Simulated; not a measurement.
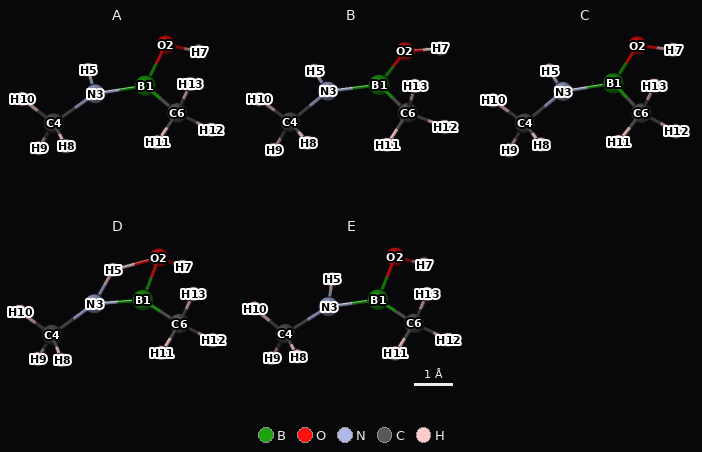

5 geometries from one relaxation of C$_{2}$H$_{8}$BNO (started from a transition state, displaced along its imaginary mode), in shuffled order. Style: ball-and-stick. Shown from a free direction.

All numbers below come from RKS PBE0-D4/def2-TZVP. (force threshold 0.005 eV/Å; at most 200 steps)

**Put them in the order of the run, from the start to the converged end.**

D, E, A, C, B. They are steps 0, 3, 5, 7, 16, at +56.1 kcal/mol, +23.2 kcal/mol, +7.94 kcal/mol, +2.14 kcal/mol relative to the last. The largest move after the best rigid fit is that of H7, 0.96 Å. By element the largest moves are H 0.96 Å, O 0.40 Å, B 0.31 Å, C 0.22 Å, N 0.14 Å. Some distances before and after: O2–H5 1.279 → 2.458 Å, B1–H5 1.600 → 2.059 Å, N3–H5 1.227 → 1.008 Å, B1–O2 1.497 → 1.383 Å. Among the angles between lasting bonds that change: B1–N3–H5 76.1° → 116.3°, C4–N3–H5 151.8° → 114.5°, O2–B1–N3 96.7° → 114.9°. Among other motions, groups turn about B1–O2 by about 70°. Over 16 geometry steps the energy falls by 56.1 kcal/mol. Largest force component: 1.9 eV/Å at the start, 0.0027 eV/Å at the end.

Time and hardware: the PBE0-D4/def2-TZVP run behind this (13 atoms in its input) took 24 s (wall time) on 8 threads of Arm Neoverse V2. Command: `dft run in.yaml --threads 8 --pin off --events-out ev --progress --plain --max-ram 19148MiB`. The host was shared, and the program was a development build.
